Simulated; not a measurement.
# Calculations on CH5BFN

Part 1: Relaxation

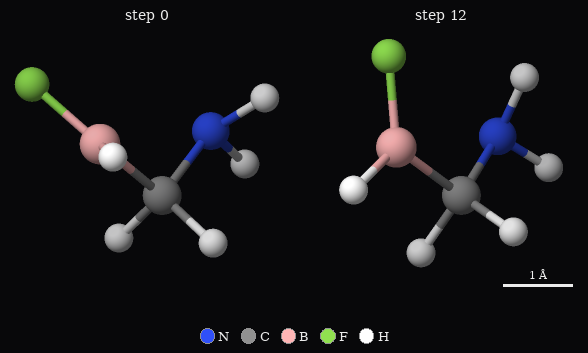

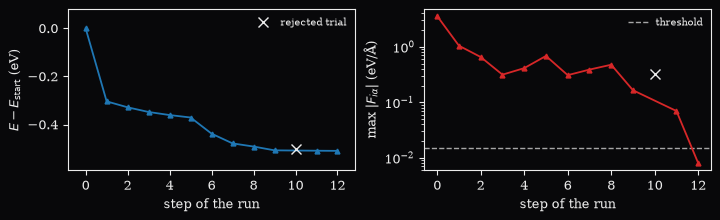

First and last geometry of a relaxation of CH₅BFN, with the history of the run. The picture is a ball-and-stick view, seen from a free direction.

The run was meant to prepare an end point of a later path (torsion) calculation, from a guessed geometry; whether the relaxed structure still is that end point isn't judged here.

Theory: RKS PBE0-D4/def2-SVP.

Input file:
```yaml
crystal:
  periodic: [false, false, false]
  atoms:
    - { symbol: "N", position_ang: [-0.4665, 0.8569, -0.7513] }
    - { symbol: C, position_ang: [0.1763, -0.3217, -0.3712] }
    - { symbol: B, position_ang: [-0.0056, -0.5529, 1.1814] }
    - { symbol: F, position_ang: [-1.2103, -0.7072, 1.7752] }
    - { symbol: H, position_ang: [-0.4904, 0.9502, -1.8248] }
    - { symbol: H, position_ang: [0.0339, 1.7369, -0.4139] }
    - { symbol: H, position_ang: [1.2851, -0.2463, -0.629] }
    - { symbol: H, position_ang: [-0.2246, -1.171, -0.9081] }
    - { symbol: H, position_ang: [0.9905, -0.5912, 1.9246] }
basis:
  gaussian: { orbitals: def2-SVP }
hamiltonian:
  xc: pbe0
  dispersion: d4
relax:
  f_tol: 0.015
  max_steps: 40
output:
  orbitals: {}
```

Run as
```bash
dft run input.yaml --threads 1 --pin off --max-ram 2048MiB --backend cpu --events-out ev --progress --plain --runs-dir out
```

Question: Did the run converge, and what did it change?

Answer: It converged. F4 moves most after the best rigid fit: 1.07 Å. Largest moves by element: F 1.07 Å, H 0.97 Å, N 0.26 Å, C 0.09 Å, B 0.06 Å. Near-neighbour distances that change, for instance: N1–H5 1.078 → 1.016 Å, N1–H6 1.067 → 1.017 Å, N1–C2 1.395 → 1.443 Å, B3–H9 1.243 → 1.213 Å. Among the angles between lasting bonds that change: N1–C2–H7 109.3° → 116.4°, B3–C2–H7 110.1° → 104.0°, N1–C2–B3 109.8° → 115.4°. Among other motions, groups turn about C2–B3 by about 70°, N1–C2 by about 20°. Over 11 accepted moves (12 points after the start) the energy falls by 0.509 eV. Largest force component: 3.6 eV/Å at the start, 0.008 eV/Å at the end. The line search rejected the trial step at point 10 of the run, counted from 0. The run took roughly 40 core-seconds on a shared host.

Part 2: Relaxation

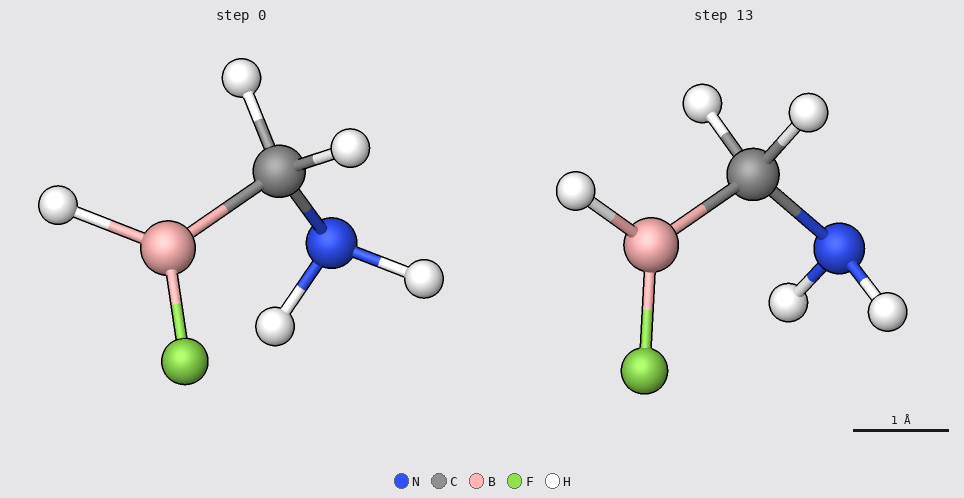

The structure of CH5BFN before (left) and after (right) a relaxation, at one scale.

The picture is a ball-and-stick view, seen at a tilt.

The run was meant to prepare an end point of a later path (torsion) calculation, from a guessed geometry; whether the relaxed structure still is that end point isn't judged here.

Method: RKS PBE0-D4/def2-SVP. Settings: no spin polarisation; force threshold 0.015 eV/Å; at most 40 steps.

**Describe what moved and what it gained.**

The energy falls by 53.8 kJ/mol in 12 accepted moves (13 points after the start). The largest force component goes from 4.2 to 0.002 eV/Å. The line search rejected the trial step at point 9 of the run, counted from 0. The forces were under the threshold at step 11 (counted from 0), but the run went on from there. An H atom moves most after the best rigid fit: 0.91 Å. By element the largest moves are H 0.91 Å, F 0.62 Å, N 0.30 Å, C 0.13 Å, B 0.09 Å. Among the contacts that change: C–N 1.395 → 1.458 Å, H–N 1.078 → 1.019 Å, C–H 1.141 → 1.109 Å, B–H 1.243 → 1.214 Å. Bond angles that change, for instance: N–C–B 109.8° → 119.3°, H–C–H 107.5° → 101.8°, C–B–H 120.0° → 123.7°. Among other motions, groups turn about B–C by about 60°, C–N by about 50°.

Part 3: Path

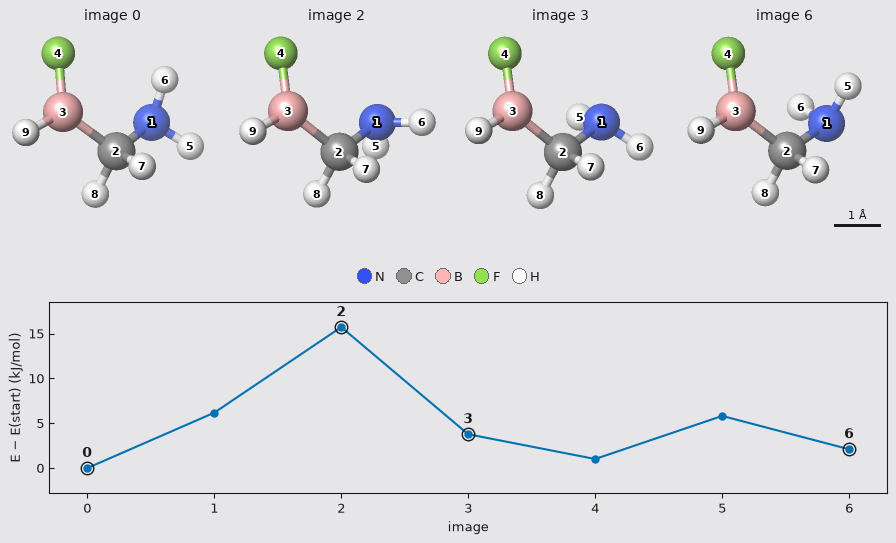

NEB run on CH$_{5}$BFN. Images are numbered from 0 (start) to 6 (end). A ball-and-stick model, seen at a tilt.

These are results of RKS PBE0-D4/def2-SVP, not measurements. Run with 5 movable images; climbing image; force threshold 0.05 eV/Å; iteration limit 60; starting path through a guess of the saddle point.

### Describe the mechanism and the energy profile.

The path has more than one stage, and so few images may leave a stage unresolved. No bond forms or breaks between the ends. Bond angles that change up to the highest image, for instance: N1–C2–H7 116.4° → 112.8°, N1–C2–H8 110.7° → 113.0°. Relative to the start the highest point is image 2 at +15.7 kJ/mol and the end lies at +2.1 kJ/mol, but the profile dips to +1.0 kJ/mol at image 4 on the way, so the process runs in steps. The band converged in 24 iterations. The largest component of the band force went from 120 to 0.045 eV/Å. The climbing image converged on the top of the path. Its vibrational analysis gives one imaginary mode (338i cm⁻¹), as a transition state must have.
